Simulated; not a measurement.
# AlN3H8: molecular dynamics (part 2 of 2)

AlN3H8; UKS r2SCAN/6-31G. It belongs to a series of runs on one base structure; here: dynamics from the start.

Geometry of the input (Å):
```
Al -0.1953  0.2631  0.2671
H  1.0430  -1.1019  1.0497
N  0.5428  1.8736  0.4019
N  -1.8860  -0.1873  0.5793
H  1.0475  -1.2234  0.0718
N  0.7903  -1.0620  -1.2404
H  1.4330  2.1339  -0.0011
H  0.2056  2.6449  0.9590
H  -2.6135  0.3988  0.9615
H  -2.2537  -1.1220  0.4651
H  1.5724  -0.7885  -1.8194
H  0.3139  -1.8295  -1.6944
```

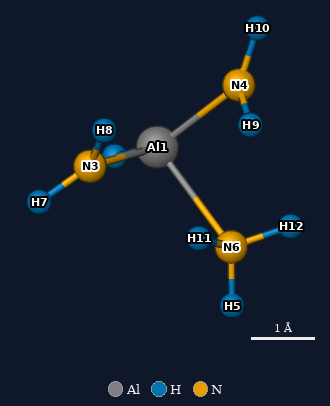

The geometry at step 138 of the log (ball-and-stick view, seen at a tilt; atoms are numbered from 1 in the order of the input).

Log, continued
```
md step   116: t =    58.00 fs  T =   916.0 K  F+E_penalty+E_count = -11193.48292233 eV  E_kin = 1.184007 eV  conserved = -11192.29891522 eV  (26 SCF iters)
md step   117: t =    58.50 fs  T =   887.9 K  F+E_penalty+E_count = -11193.44594663 eV  E_kin = 1.147648 eV  conserved = -11192.29829877 eV  (26 SCF iters)
md step   118: t =    59.00 fs  T =   845.0 K  F+E_penalty+E_count = -11193.38950211 eV  E_kin = 1.092221 eV  conserved = -11192.29728100 eV  (26 SCF iters)
md step   119: t =    59.50 fs  T =   798.9 K  F+E_penalty+E_count = -11193.32955155 eV  E_kin = 1.032720 eV  conserved = -11192.29683146 eV  (26 SCF iters)
md step   120: t =    60.00 fs  T =   755.7 K  F+E_penalty+E_count = -11193.27392028 eV  E_kin = 0.976879 eV  conserved = -11192.29704118 eV  (26 SCF iters)
md step   121: t =    60.50 fs  T =   714.8 K  F+E_penalty+E_count = -11193.22092822 eV  E_kin = 0.923890 eV  conserved = -11192.29703843 eV  (26 SCF iters)
md step   122: t =    61.00 fs  T =   676.5 K  F+E_penalty+E_count = -11193.17091406 eV  E_kin = 0.874471 eV  conserved = -11192.29644314 eV  (26 SCF iters)
md step   123: t =    61.50 fs  T =   646.4 K  F+E_penalty+E_count = -11193.13144753 eV  E_kin = 0.835483 eV  conserved = -11192.29596457 eV  (26 SCF iters)
md step   124: t =    62.00 fs  T =   628.0 K  F+E_penalty+E_count = -11193.10808956 eV  E_kin = 0.811816 eV  conserved = -11192.29627366 eV  (26 SCF iters)
md step   125: t =    62.50 fs  T =   617.5 K  F+E_penalty+E_count = -11193.09531042 eV  E_kin = 0.798226 eV  conserved = -11192.29708489 eV  (27 SCF iters)
md step   126: t =    63.00 fs  T =   605.5 K  F+E_penalty+E_count = -11193.08029072 eV  E_kin = 0.782677 eV  conserved = -11192.29761337 eV  (26 SCF iters)
md step   127: t =    63.50 fs  T =   585.4 K  F+E_penalty+E_count = -11193.05408184 eV  E_kin = 0.756657 eV  conserved = -11192.29742507 eV  (26 SCF iters)
md step   128: t =    64.00 fs  T =   558.2 K  F+E_penalty+E_count = -11193.01824455 eV  E_kin = 0.721570 eV  conserved = -11192.29667490 eV  (28 SCF iters)
md step   129: t =    64.50 fs  T =   531.7 K  F+E_penalty+E_count = -11192.98303788 eV  E_kin = 0.687238 eV  conserved = -11192.29579964 eV  (26 SCF iters)
md step   130: t =    65.00 fs  T =   515.2 K  F+E_penalty+E_count = -11192.96107866 eV  E_kin = 0.665885 eV  conserved = -11192.29519411 eV  (26 SCF iters)
md step   131: t =    65.50 fs  T =   515.4 K  F+E_penalty+E_count = -11192.96123809 eV  E_kin = 0.666155 eV  conserved = -11192.29508262 eV  (26 SCF iters)
md step   132: t =    66.00 fs  T =   533.5 K  F+E_penalty+E_count = -11192.98509767 eV  E_kin = 0.689625 eV  conserved = -11192.29547265 eV  (26 SCF iters)
md step   133: t =    66.50 fs  T =   565.2 K  F+E_penalty+E_count = -11193.02676333 eV  E_kin = 0.730598 eV  conserved = -11192.29616562 eV  (27 SCF iters)
md step   134: t =    67.00 fs  T =   602.7 K  F+E_penalty+E_count = -11193.07586566 eV  E_kin = 0.779030 eV  conserved = -11192.29683547 eV  (26 SCF iters)
md step   135: t =    67.50 fs  T =   638.4 K  F+E_penalty+E_count = -11193.12243635 eV  E_kin = 0.825223 eV  conserved = -11192.29721314 eV  (26 SCF iters)
md step   136: t =    68.00 fs  T =   668.0 K  F+E_penalty+E_count = -11193.16078205 eV  E_kin = 0.863452 eV  conserved = -11192.29732961 eV  (26 SCF iters)
md step   137: t =    68.50 fs  T =   689.6 K  F+E_penalty+E_count = -11193.18896236 eV  E_kin = 0.891428 eV  conserved = -11192.29753398 eV  (26 SCF iters)
md step   138: t =    69.00 fs  T =   700.9 K  F+E_penalty+E_count = -11193.20399390 eV  E_kin = 0.905945 eV  conserved = -11192.29804915 eV  (26 SCF iters)
md step   139: t =    69.50 fs  T =   696.7 K  F+E_penalty+E_count = -11193.19908946 eV  E_kin = 0.900594 eV  conserved = -11192.29849548 eV  (26 SCF iters)
md step   140: t =    70.00 fs  T =   673.8 K  F+E_penalty+E_count = -11193.16916433 eV  E_kin = 0.871007 eV  conserved = -11192.29815743 eV  (26 SCF iters)
md step   141: t =    70.50 fs  T =   637.3 K  F+E_penalty+E_count = -11193.12059579 eV  E_kin = 0.823732 eV  conserved = -11192.29686333 eV  (26 SCF iters)
md step   142: t =    71.00 fs  T =   601.7 K  F+E_penalty+E_count = -11193.07313782 eV  E_kin = 0.777757 eV  conserved = -11192.29538049 eV  (26 SCF iters)
md step   143: t =    71.50 fs  T =   583.4 K  F+E_penalty+E_count = -11193.04878004 eV  E_kin = 0.754042 eV  conserved = -11192.29473814 eV  (26 SCF iters)
md step   144: t =    72.00 fs  T =   589.3 K  F+E_penalty+E_count = -11193.05697338 eV  E_kin = 0.761710 eV  conserved = -11192.29526309 eV  (25 SCF iters)
md step   145: t =    72.50 fs  T =   613.8 K  F+E_penalty+E_count = -11193.08976237 eV  E_kin = 0.793373 eV  conserved = -11192.29638903 eV  (26 SCF iters)
md step   146: t =    73.00 fs  T =   644.0 K  F+E_penalty+E_count = -11193.12975825 eV  E_kin = 0.832461 eV  conserved = -11192.29729704 eV  (26 SCF iters)
md step   147: t =    73.50 fs  T =   668.9 K  F+E_penalty+E_count = -11193.16213959 eV  E_kin = 0.864560 eV  conserved = -11192.29757924 eV  (26 SCF iters)
md step   148: t =    74.00 fs  T =   683.7 K  F+E_penalty+E_count = -11193.18107972 eV  E_kin = 0.883718 eV  conserved = -11192.29736161 eV  (26 SCF iters)
md step   149: t =    74.50 fs  T =   689.6 K  F+E_penalty+E_count = -11193.18841368 eV  E_kin = 0.891403 eV  conserved = -11192.29701054 eV  (26 SCF iters)
these checks for a lower state are left out or cut short: starts, cluster_reference, orbital_swaps, neighbouring_geometries, increment
847 factors; integrals over basis functions are off by at most 1.6e-4 eV
mean field -11193.18845790 eV, -411.3420888124 hartree, gradient 6.2e-5 eV, S^2 0.000000; 0 other end points of the search recorded, 0 dependent functions left out
the calculation of the forces begins
reference -11193.18847320 eV, -411.3420893743 hartree; 21, 21 occupied and 35, 35 virtual orbitals, 847 factors
847 factors; integrals over basis functions are off by at most 1.6e-4 eV
mean field evaluation 864: about -11193.2014 eV, gradient 4.3e-2 eV
mean field -11193.18845790 eV, -411.3420888124 hartree, gradient 6.2e-5 eV, S^2 0.000000; 1 other end points of the search recorded, 0 dependent functions left out
the calculation of the forces begins
reference -11193.18847320 eV, -411.3420893743 hartree; 21, 21 occupied and 35, 35 virtual orbitals, 847 factors
md step   150: t =    75.00 fs  T =   689.8 K  F+E_penalty+E_count = -11193.18845790 eV  E_kin = 0.891634 eV  conserved = -11192.29682397 eV  (28 SCF iters)
```

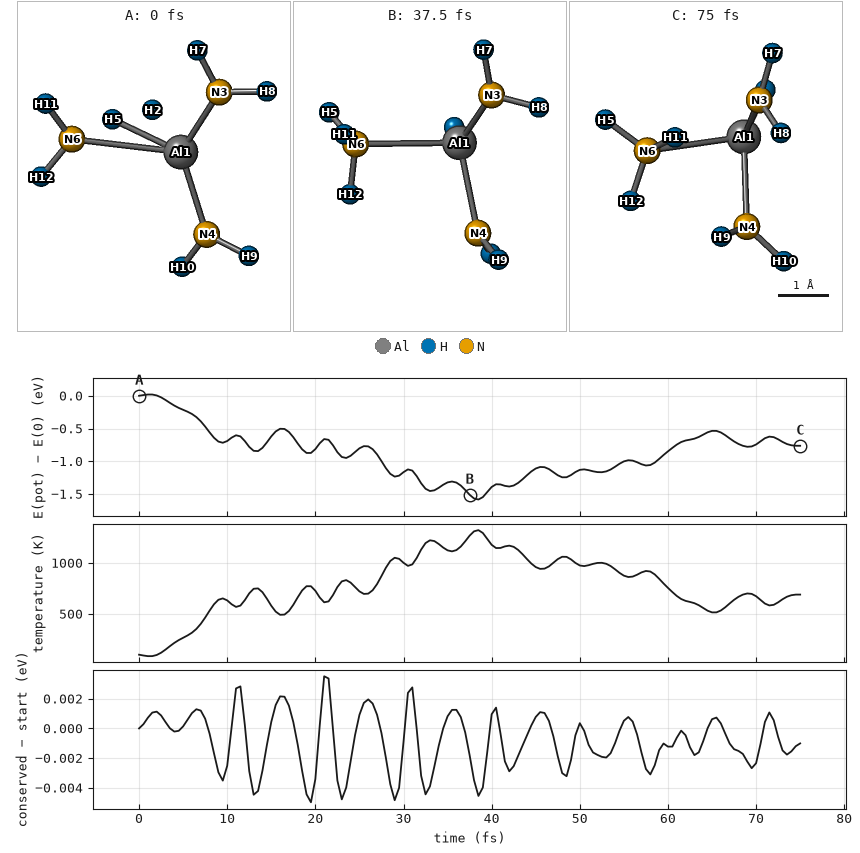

Frames of the molecular dynamics (ball-and-stick, seen at a tilt) above the curves, on which the letters mark them. The trajectory kept here has 151 frames over 75 fs. The temperature starts at 100 K, ranges from 86 to 1322 K and averages 864 K over the second half. The potential energy ends 0.763 eV below its first value. The conserved quantity stays within 0.0085 eV. After an unweighted best fit of the last frame on the first, the root-mean-square displacement is 1.13 Å, and H9 has moved furthest (1.85 Å).

```
Total energy: -11193.18847320 eV, -411.3420893743 hartree
Atom 0 at     0.059118     0.026577     0.762744 Å, force    -1.161655     0.193112    -1.553805 eV/Å
Atom 1 at     0.929763    -0.250697     2.004742 Å, force     0.249650    -0.711352     0.739356 eV/Å
Atom 2 at     0.442995     1.684221     0.027847 Å, force     0.984395     0.774798     0.054234 eV/Å
Atom 3 at    -1.715279    -0.150582     0.141894 Å, force    -0.678154     0.141672     1.569677 eV/Å
Atom 4 at     1.267262    -0.942550    -1.737855 Å, force    -1.016152    -0.113190     1.163673 eV/Å
Atom 5 at     0.393652    -0.700718    -1.184019 Å, force     0.728515    -0.252973    -2.002469 eV/Å
Atom 6 at     1.202296     2.358970     0.210488 Å, force    -0.408595    -0.661495    -0.130222 eV/Å
Atom 7 at    -0.404261     2.183001    -0.177848 Å, force    -0.510476     0.548032    -0.170496 eV/Å
Atom 8 at    -1.826103     0.101877    -0.828227 Å, force    -0.175719     0.062334    -0.361700 eV/Å
Atom 9 at    -2.618415    -0.000100     0.618358 Å, force     0.800457    -0.303288    -0.147811 eV/Å
Atom 10 at     0.339232     0.388247    -1.319083 Å, force    -0.307011    -1.006706    -0.050335 eV/Å
Atom 11 at    -0.425364    -1.294301    -1.553035 Å, force     1.494744     1.329056     0.889898 eV/Å
Dipole moment:     0.024809    -0.004233    -0.591990 e Å
```

Trajectory as extended XYZ (Å, eV, eV/Å), 9 of the 151 frames kept, from step=0 to step=150
```
12
Properties=species:S:1:pos:R:3:forces:R:3 step=0 time_fs=0.0 energy=-11192.42507 temperature=100.0
Al   -0.1953    0.2631    0.2671    1.2250  -1.5406  -1.1566
H     1.0430   -1.1019    1.0497   -0.5327   0.5686   0.4369
N     0.5428    1.8736    0.4019    0.2546   0.5565   0.0133
N    -1.8860   -0.1873    0.5793   -0.5256  -0.1711   0.1484
H     1.0475   -1.2234    0.0718    0.4940  -0.6918  -0.9184
N     0.7903   -1.0620   -1.2404   -0.7251   1.0894   1.7188
H     1.4330    2.1339   -0.0011    0.0344  -0.1676  -0.1299
H     0.2056    2.6449    0.9590   -0.2396  -0.0096   0.0914
H    -2.6135    0.3988    0.9615    0.0563   0.2694  -0.0118
H    -2.2537   -1.1220    0.4651    0.1434  -0.1249  -0.0703
H     1.5724   -0.7885   -1.8194    0.3017   0.4323  -0.0962
H     0.3139   -1.8295   -1.6944   -0.4866  -0.2107  -0.0256
12
Properties=species:S:1:pos:R:3:forces:R:3 step=19 time_fs=9.5 energy=-11193.14269 temperature=652.4
Al   -0.1790    0.2335    0.2455    1.3504  -0.4586   1.6890
H     0.9694   -0.8298    1.1306   -0.6047   0.3065   0.2022
N     0.5446    1.9091    0.4224   -0.0568  -0.8204  -1.1927
N    -1.9032   -0.1907    0.5796    0.2687  -0.1421  -0.7044
H     1.2084   -1.3487   -0.3185    0.6293  -0.5517   0.5846
N     0.7790   -1.0575   -1.1940   -0.6141   0.8477  -0.6777
H     1.4191    2.0805   -0.0670   -0.0948   0.3108   0.2781
H     0.2696    2.6604    1.0217   -0.1716   0.3460   0.1635
H    -2.6020    0.4568    0.9042   -0.2584  -0.0203  -0.0329
H    -2.2492   -1.1312    0.4160   -0.2010   0.2456   0.2732
H     1.4556   -0.7016   -1.8590    0.0468   0.1519  -0.2757
H     0.2107   -1.7907   -1.5924   -0.2939  -0.2154  -0.3073
12
Properties=species:S:1:pos:R:3:forces:R:3 step=38 time_fs=19.0 energy=-11193.29823 temperature=772.1
Al   -0.1278    0.1908    0.2615    0.0069   0.3158   2.4743
H     0.6385   -0.5570    1.4643    0.4295  -0.7744   0.0970
N     0.5351    1.9246    0.3958    0.4878  -0.5153  -1.6198
N    -1.9176   -0.1884    0.5467   -0.2035  -0.2185  -0.9391
H     1.4851   -1.6176   -0.7197   -0.5105   0.5955   0.1472
N     0.7525   -1.0265   -1.1554    0.3965  -0.1781  -1.4624
H     1.4217    2.2212   -0.0218   -0.3694  -0.2054   0.0704
H     0.2321    2.6399    1.0223   -0.5573   0.3049   0.4315
H    -2.6368    0.4858    0.7710    0.0461   0.3425  -0.1590
H    -2.3605   -1.1120    0.5240    0.5106   0.2677   0.1189
H     1.1776   -0.5385   -1.9687   -0.1061  -0.0098   0.5291
H     0.0561   -1.6597   -1.5712   -0.1308   0.0750   0.3118
12
Properties=species:S:1:pos:R:3:forces:R:3 step=56 time_fs=28.0 energy=-11193.52998 temperature=953.3
Al   -0.0744    0.1546    0.3517    0.1176  -0.4087   2.6400
H     0.5478   -0.7423    1.7403   -0.0800   0.2222  -1.0530
N     0.5162    1.9239    0.3163   -0.0464  -1.0040  -0.7245
N    -1.9284   -0.1713    0.4649    1.4398  -0.0819  -0.7376
H     1.5445   -1.6382   -0.9561   -1.5018   1.2696  -0.3388
N     0.7249   -0.9933   -1.1795   -0.2410  -0.1492  -0.5043
H     1.3892    2.3489    0.0105   -0.3616  -0.2424   0.0614
H     0.0224    2.5065    0.9693   -0.1210   0.5396   0.1861
H    -2.5910    0.5857    0.4971   -0.4536  -0.0805  -0.1556
H    -2.2910   -1.0842    0.7456    0.0064   0.5983   0.0945
H     0.9174   -0.3142   -1.9521    0.1123  -0.9300   0.5244
H    -0.1597   -1.5222   -1.3938    1.1292   0.2669   0.0074
12
Properties=species:S:1:pos:R:3:forces:R:3 step=75 time_fs=37.5 energy=-11193.93648 temperature=1267.9
Al   -0.0196    0.1134    0.5138   -0.7940   0.7715  -1.5292
H     0.5076   -0.9718    1.4899    0.4381  -0.5440   0.7811
N     0.4640    1.8804    0.2186    0.4634  -0.3573   0.2359
N    -1.8762   -0.1354    0.3405    0.6583  -0.6225   1.0723
H     1.5215   -1.5099   -1.0672   -1.4518   0.8801  -0.2598
N     0.6518   -0.9208   -1.2190    0.2800  -0.2354  -0.3748
H     1.3220    2.3908   -0.0070   -0.2823  -0.6136  -0.0217
H    -0.1269    2.4917    0.7601   -0.3808   0.5202   0.0563
H    -2.6197    0.4904    0.0596    0.1552   0.1483  -0.2511
H    -2.2374   -0.7911    1.0552    0.0331   0.3270  -0.5652
H     0.7846   -0.2422   -2.0194   -0.3531  -1.1086   1.0379
H    -0.2219   -1.5142   -1.3148    1.2340   0.8341  -0.1816
12
Properties=species:S:1:pos:R:3:forces:R:3 step=94 time_fs=47.0 energy=-11193.59064 temperature=1001.3
Al    0.0155    0.0828    0.6439   -0.4460  -0.5532  -2.0124
H     0.6640   -1.2630    1.5308   -0.2581   1.1727  -0.2180
N     0.3959    1.8197    0.1537    1.5939  -0.4354   0.2405
N    -1.7861   -0.1101    0.2565   -0.0568  -0.5704   1.6861
H     1.4645   -1.3926   -1.1388   -1.3344   0.9153  -0.3696
N     0.5663   -0.8247   -1.2368    0.2405  -1.2594  -1.2830
H     1.3281    2.1833   -0.0907   -0.5898  -0.0990   0.2118
H    -0.2445    2.5655    0.3493   -0.3554   0.3575   0.1096
H    -2.3691    0.3085   -0.4567    0.1792   0.1927   0.0780
H    -2.3286   -0.3689    1.0930   -0.2964  -0.0750  -0.7463
H     0.6013   -0.2053   -2.1115    0.1043  -0.8252   1.7749
H    -0.2450   -1.5107   -1.3849    1.2190   1.1795   0.5285
12
Properties=species:S:1:pos:R:3:forces:R:3 step=112 time_fs=56.0 energy=-11193.41514 temperature=866.3
Al    0.0312    0.0506    0.7075   -0.6914   1.1994  -1.9791
H     0.7743   -0.9475    1.6049    0.6171  -0.4476   0.8406
N     0.3640    1.7583    0.1227    2.0070  -0.2807   0.0170
N    -1.7145   -0.1069    0.2404   -1.3248  -0.4715   0.2145
H     1.4514   -1.2586   -1.2783   -2.1132   0.8213  -0.1940
N     0.4951   -0.7574   -1.2479    0.8663  -0.7915  -0.3892
H     1.3155    2.0478   -0.1493   -0.5636   0.1761   0.2978
H    -0.3010    2.4799   -0.0637   -0.4864   0.3424   0.1870
H    -1.8487    0.1748   -0.7253   -0.2209   0.2117  -0.1035
H    -2.6157   -0.0718    0.7169    0.4892  -0.2405   0.0435
H     0.4613    0.0543   -1.9545   -0.1613  -1.7155   1.4981
H    -0.3485   -1.4260   -1.2530    1.5822   1.1963  -0.4326
12
Properties=species:S:1:pos:R:3:forces:R:3 step=131 time_fs=65.5 energy=-11192.96124 temperature=515.4
Al    0.0377    0.0393    0.7308    1.0377  -0.4146   0.9812
H     1.0471   -0.6415    1.9591   -0.8654   0.3274  -0.8841
N     0.3871    1.7015    0.0897    1.5103   0.6061  -0.4346
N    -1.7016   -0.1246    0.2137   -0.6838  -0.2558  -0.1660
H     1.3381   -1.1867   -1.5473   -1.4922   1.1491   0.4448
N     0.4423   -0.7074   -1.2206   -0.6497  -1.0460  -0.9593
H     1.2915    2.1661   -0.0646   -0.5691  -0.1812   0.3285
H    -0.3710    2.2571   -0.2521   -0.4941   0.6228   0.0951
H    -1.5146    0.1066   -0.7482   -0.7857   0.2538  -0.9007
H    -2.6848    0.0668    0.3601    0.2956  -0.2759   0.8123
H     0.2512    0.2909   -1.6239    0.9533  -1.9893   0.6064
H    -0.4105   -1.3637   -1.3610    1.7431   1.2037   0.0764
12
Properties=species:S:1:pos:R:3:forces:R:3 step=150 time_fs=75.0 energy=-11193.18846 temperature=689.8
Al    0.0591    0.0266    0.7627   -1.1617   0.1931  -1.5538
H     0.9298   -0.2507    2.0047    0.2496  -0.7114   0.7394
N     0.4430    1.6842    0.0278    0.9844   0.7748   0.0542
N    -1.7153   -0.1506    0.1419   -0.6782   0.1417   1.5697
H     1.2673   -0.9426   -1.7379   -1.0162  -0.1132   1.1637
N     0.3937   -0.7007   -1.1840    0.7285  -0.2530  -2.0025
H     1.2023    2.3590    0.2105   -0.4086  -0.6615  -0.1302
H    -0.4043    2.1830   -0.1778   -0.5105   0.5480  -0.1705
H    -1.8261    0.1019   -0.8282   -0.1757   0.0623  -0.3617
H    -2.6184   -0.0001    0.6184    0.8005  -0.3033  -0.1478
H     0.3392    0.3882   -1.3191   -0.3070  -1.0067  -0.0503
H    -0.4254   -1.2943   -1.5530    1.4947   1.3291   0.8899
```

Key numbers

| quantity | value |
| --- | --- |
| outcome | finished |
| mean temperature over the second half | 864 K |
| trajectory | 150 steps, 75 fs |
| ensemble | nve |
| temperature in the input | 100.0 K |
| time step | 0.5 fs |
| potential energy (last step) | −11193.1885 eV |
| mean-field energy (last step) | −11193.1885 eV |
| largest force (length of the vector) (last step) | 2.189 eV/Å |
| wall time | 19 min |
| peak memory | 0.19 GiB |

Notes

So short a trajectory is not equilibrated.

Hardware: one thread of Arm Neoverse V1. The host was shared, and the program was a development build.
